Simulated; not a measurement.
C₂H₆ClGeN

Input

```
crystal:
  periodic: [false, false, false]
  atoms:
    - { symbol: "N", position_ang: [-0.08, 1.9443, 1.7029] }
    - { symbol: C, position_ang: [0.3988, 1.1856, 0.8408] }
    - { symbol: Ge, position_ang: [-0.6835, -0.1684, -0.0385] }
    - { symbol: C, position_ang: [0.547, -1.1813, -1.2426] }
    - { symbol: Cl, position_ang: [1.753, -2.022, -0.3341] }
    - { symbol: H, position_ang: [-1.1288, 1.9419, 1.9291] }
    - { symbol: H, position_ang: [1.4844, 1.2776, 0.6111] }
    - { symbol: H, position_ang: [-1.214, -1.1006, 1.0372] }
    - { symbol: H, position_ang: [-1.7913, 0.5184, -0.783] }
    - { symbol: H, position_ang: [-0.1436, -1.9454, -1.7429] }
    - { symbol: H, position_ang: [0.9233, -0.507, -1.9594] }
basis:
  gaussian: { orbitals: def2-SVP }
hamiltonian:
  xc: pbe
relax:
  f_tol: 0.02
  max_steps: 40
scf:
  lower_state_search: "off"
output:
  orbitals: {}
```

Run with:

```sh
dft run input.yaml --threads 2 --pin off --max-ram 3072MiB --backend cpu --events-out ev --progress --plain --runs-dir out
```

The fields are those of the relaxed geometry.

Theory: RKS PBE/def2-SVP.

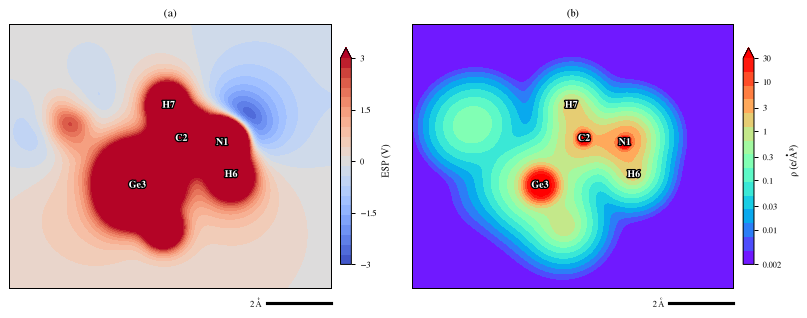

Figure 1. (a) molecular electrostatic potential; (b) electron density on the plane of atoms N1, C2 and H7.

Q: What does the map show?

A: The plane passes through N, C, Ge and H nuclei. C–N (1.28 Å): ρ at the midpoint is about 2.7 e/Å³. C–Ge (1.99 Å): the density is about 0.84 e/Å³ at the midpoint. N–H (1.04 Å): ρ at the midpoint is about 2.7 e/Å³. C–H (1.11 Å): ρ at the midpoint is about 1.9 e/Å³. In this plane, outside the dense part of the molecule, the potential is most negative (−2.6 V) near N1.

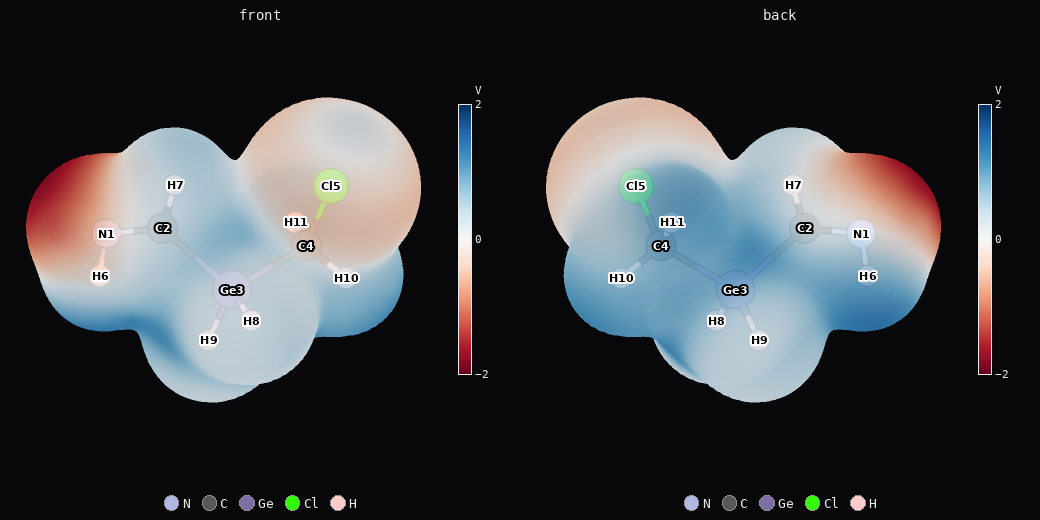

Figure 2. The electrostatic potential painted on the density surface at 0.002 e/bohr³, seen from the front and from behind; red is negative and blue positive.

Q: Describe the electrostatic potential map.

A: The most negative region (about −1.8 V) lies over N1, the most positive (about +1.4 V) over H6. Cl5 shows a σ-hole: about +0.3 V at the tip opposite its bond, against about −0.3 V on its flanks. N1 is a likely acceptor of a hydrogen bond.

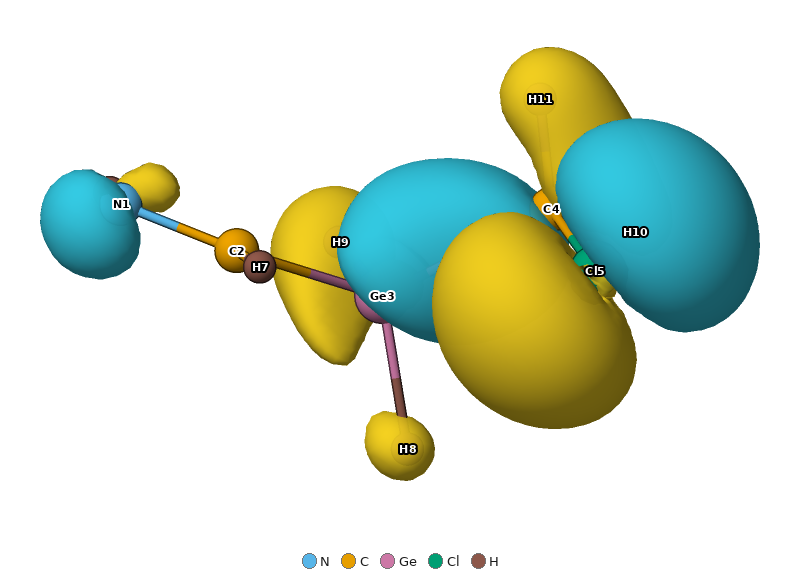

Figure 3. The HOMO−1 at ±0.1 Å⁻³ᐟ² (yellow and cyan are the two phases), seen from one side.

Q: Where does this orbital lie, and at what energy?

A: Its weight (Hirshfeld) is mainly on Cl5 (about 60 %), C4 (about 15 %) and Ge3 (about 10 %). Its energy is −6.72 eV.

Time and hardware: the PBE/def2-SVP relaxation behind this (11 atoms in its input) needed 91 s of wall time on 2 threads of Arm Neoverse N1, with a peak memory of 0.16 GiB. The host was shared with other jobs. The program was a development build.
